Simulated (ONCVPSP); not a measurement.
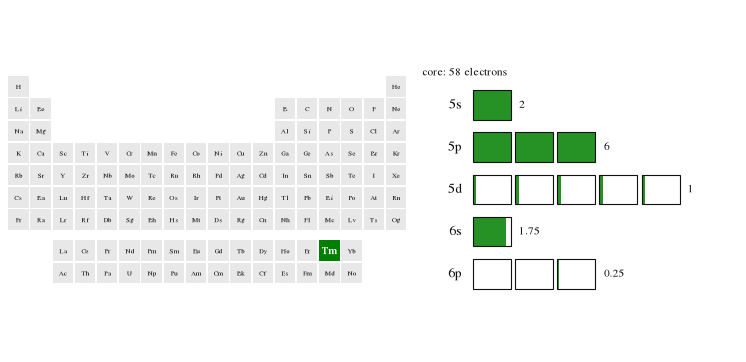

Left, the place of thulium in the periodic table; right, the valence shells of the reference configuration: a box for each of the 2l + 1 orbitals, shaded by the share of the shell that is filled, with the electron count at the right.

**Pseudopotential generation for Tm**

- system: thulium (Tm, Z = 69), core [Kr] 4d10 4f12, reference valence 5s2 5p6 5d1 6s1.75 6p0.25, valence charge 11.
- method: ONCV potential, PBE, scalar-relativistic, made with ONCVPSP 4.0.1

## Input
```
# ATOM AND REFERENCE CONFIGURATION
# atsym  z   nc   nv     iexc    psfile
  Tm 69.00   10    5        4      upf
#
#   n    l    f
    1    0    2.00
    2    0    2.00
    2    1    6.00
    3    0    2.00
    3    1    6.00
    3    2   10.00
    4    0    2.00
    4    1    6.00
    4    2   10.00
    4    3   12.00
    5    0    2.00
    5    1    6.00
    5    2    1.00
    6    0    1.75
    6    1    0.25
#
# PSEUDOPOTENTIAL AND OPTIMIZATION
# lmax
    2
#
#   l,   rc,      ep,       ncon, nbas, qcut
    0    1.60    0.00    4    9    9.50
    1    2.20    0.00    4    7    5.20
    2    2.75    0.00    4    9    4.60
#
# LOCAL POTENTIAL
# lloc, lpopt,  rc(5),   dvloc0
    4    5    1.35    0.00
#
# VANDERBILT-KLEINMAN-BYLANDER PROJECTORs
# l, nproj, debl
    0    2    3.10
    1    2    1.40
    2    2    2.10
#
# MODEL CORE CHARGE
# icmod, fcfact, rcfact
    0    0.00    0.00
#
# LOG DERIVATIVE ANALYSIS
# epsh1, epsh2, depsh
   -4.00    5.00    0.02
#
# OUTPUT GRID
# rlmax, drl
    6.00    0.01
#
# TEST CONFIGURATIONS
# ncnf
    4
# nvcnf
#   n    l    f
    5
    5    0    2.00
    5    1    6.00
    5    2    1.00
    6    0    2.00
    6    1    0.00
#
    5
    5    0    2.00
    5    1    6.00
    5    2    1.00
    6    0    1.00
    6    1    0.00
#
    5
    5    0    2.00
    5    1    6.00
    5    2    1.00
    6    0    0.00
    6    1    0.00
#
    5
    5    0    1.00
    5    1    6.00
    5    2    1.00
    6    0    2.00
    6    1    0.00
#
```

Run as:
```bash
oncvpsp.x < Tm.dat > Tm.out
```

## The program's output (extracts)
```
ONCVPSP  (Optimized Norm-Conservinng Vanderbilt PSeudopotential)
scalar-relativistic version 4.0.1

#   n    l    f        energy (Ha)
    1    0    2.00    -2.1791985E+03
    2    0    2.00    -3.6789633E+02
    2    1    6.00    -3.2482727E+02
    3    0    2.00    -8.2926418E+01
    3    1    6.00    -6.9887394E+01
    3    2   10.00    -5.3799984E+01
    4    0    2.00    -1.6572200E+01
    4    1    6.00    -1.2283916E+01
    4    2   10.00    -6.5910214E+00
    4    3   12.00    -3.6492012E-01
    5    0    2.00    -2.1325389E+00
    5    1    6.00    -1.1301399E+00
    5    2    1.00    -8.2845285E-02
    6    0    1.75    -1.7308367E-01
    6    1    0.25    -5.5338629E-02

Reference configufation results
  iterations    37
  all-electron total energy (Ha)   -1.35672588D+04

Begin loop to  construct optimized pseudo wave functions
and semi-local pseudopoentials for all angular momenta

Calculating optimized projector #   1

 for l=   0

    Fraction of norm inside rc  0.838586
    Optimizing pswf for qcut=   9.50 a_B^-1,  ecut=  45.15 Ha
    Residual kinetic energy error=  1.02D-08 Ha
 ERROR pspot:  first pseudo wave function has node,          program will stop
 ERROR pspot: try changing psp parameters for this l
```

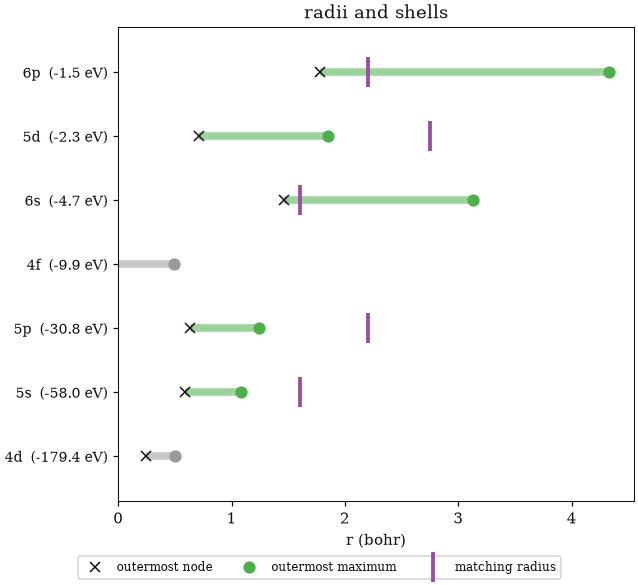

Outer shells of the all-electron reference atom: each bar runs from the outermost node (or the nucleus) to the outermost maximum of u(r); the tick is the radius chosen for the pseudo-wave. Shells without a tick have no pseudo-wave of their own. Levels, nodes and maxima are from ld1.x, scalar-relativistic.

- Radii against the shells: 5s: 1.60 bohr, outside the maximum; 5p: 2.20 bohr, outside the maximum; 6s: 1.60 bohr, between node and maximum; 5d: 2.75 bohr, outside the maximum; 6p: 2.20 bohr, between node and maximum.

## What the run reported

```
quantity                      value
 outcome        ended with an error
hardware  1 CPU thread, shared host
```

## What went wrong

The generator stopped with the message “ERROR pspot: first pseudo wave function has node, program will stop”. In words: the optimised pseudo-wave of the first projector has a node, so the radial equation cannot be inverted for a potential. The open f shell is frozen into the core, so the potential fits one valence alone and carries no f magnetism. It was at work on the s channel when it stopped.

Cost: the ONCVPSP run behind this lasted 0.29 s of wall time on one thread (processor not recorded).
